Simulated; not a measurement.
**HgBr4: from a guess to a relaxed structure**

The task: take a trial cell of HgBr4 to zero force and stress.

Computed with an electronic-structure code (DFT PBE, scalar-relativistic, plane waves, PAW, unless a step's input says otherwise).

### 1 The system as given

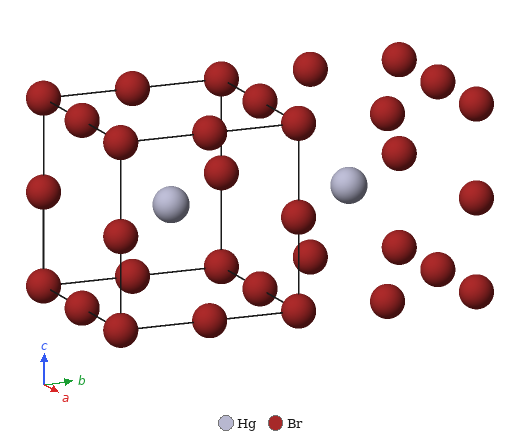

Start, viewed slightly off an axis; mercury light grey, bromine red. 1×2×1 cells are drawn. Atoms on the faces are drawn again on the opposite ones.

As a file:

```
CELL_PARAMETERS angstrom
5.87747 0.00000 0.00000
0.00000 5.87747 0.00000
0.00000 0.00000 5.87747
ATOMIC_POSITIONS crystal
Hg 0.50000 0.50000 0.50000
Br 0.50000 0.00000 0.00000
Br 0.00000 0.50000 0.00000
Br 0.00000 0.00000 0.50000
Br 0.00000 0.00000 0.00000
```

The cell is invented: random cell by space group and Wyckoff sites (Pm-3m, No. 221). The dimensions are guesses.

### 2 A first look at the guess

Contents of input.yaml:

```yaml
crystal:
  lattice:
    - [5.87747075, 0.0, 0.0]
    - [0.0, 5.87747075, 0.0]
    - [0.0, 0.0, 5.87747075]
  atoms:
    - { symbol: Hg, position: [0.5, 0.5, 0.5] }
    - { symbol: Br, position: [0.5, 0.0, 0.0] }
    - { symbol: Br, position: [0.0, 0.5, 0.0] }
    - { symbol: Br, position: [0.0, 0.0, 0.5] }
    - { symbol: Br, position: [0.0, 0.0, 0.0] }
basis:
  ecutwfc: 420
kpoints:
  mp_grid: { grid: [4, 4, 4] }
hamiltonian:
  xc: pbe
scf:
  occupations: { method: gaussian, width: 0.1 }
  lower_state_search: "off"
output:
  forces: true
  stress: true
  eigenvalues: true
```

Started as:

```bash
$ dft run input.yaml --threads 1 --pin off --max-ram 2048MiB --backend cpu --events-out ev --progress --plain --runs-dir out
```

Output, cut to the lines that bear on the results:

```text
Warning: RAYON_NUM_THREADS=1 ignored (pool sized by the plan → 1); use --threads N
[...]
Pseudopotentials: kind: paw
Pseudopotential: Hg, paw, valence charge 20, recommended cutoff 420 eV (normal), Hg.paw
Pseudopotential: Br, paw, valence charge 7, recommended cutoff 420 eV (normal), Br.paw
Functional definition: PBE
[...]
Crystal: 5 atoms, lattice volume = 203.035 Å³
Basis set: ecut = 420 eV, 3911 PW (Γ), exchange–correlation on 80×80×80 points (8 copies of the dense FFT grid, shifted against one another)
Bands: 29, of which v1, the nominal top of the filled ones, is band 24 counted from 1 (23 counted from 0)
Symmetry: 48 space group operations
Space group: Pm-3m (ITA 221), of the structure as read, at distance tolerance 5.9e-5 Å
[...]
SCF converged after 12 iterations
Free energy (F): -24944.484222 eV
[...]
E sigma→0 (E₀):  -24944.442910 eV
Entropy (-TS):   -0.082623 eV (-16.525 meV/atom)
Fermi energy:    1.123790 eV
[...]
--- Forces (eV/Å), atoms counted from 1 ---
  atom   1  Hg     0.00000000     0.00000000     0.00000000
  atom   2  Br    -0.00000000    -0.00000000    -0.00000000
  atom   3  Br     0.00000000    -0.00000000    -0.00000000
  atom   4  Br    -0.00000000    -0.00000000    -0.00000000
  atom   5  Br    -0.00000000     0.00000000     0.00000000
[...]
--- Stress (GPa, compression-positive) ---
       -1.931743       0.000000       0.000000
        0.000000      -1.931743       0.000000
        0.000000       0.000000      -1.931743
  P = ⅓ Tr σ = -1.9317 GPa (-19.317 kbar)
--- Band table (eV; the first three rows and the last of 10) ---
[...]
```

Wall time 6.6 s (1 thread of Arm Neoverse N1, shared host); peak memory 0.39 GiB.

The probe gives pressure -1.9 GPa, largest force 0.00 eV/Å, gap on this mesh none (metal). A guess like this is first relaxed loosely on the coarse mesh.

(Continued in part 2 of 3.)
